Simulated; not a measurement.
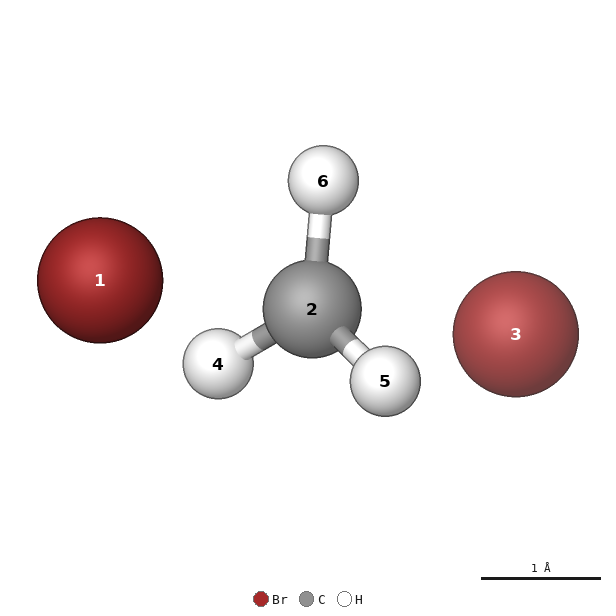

The picture comes from a calculation with the program.

Charge −1, singlet. Geometry: start.

Estimate the angles H4–C2–H5.

```
   angle  degrees
H4–C2–H5    119.8
```

The PBE0-D4/def2-SVPD run behind this (6 atoms in its input) took 54 s of wall time on 4 threads of Arm Neoverse V1. The host was shared, so the time is rough. The program was a development build.
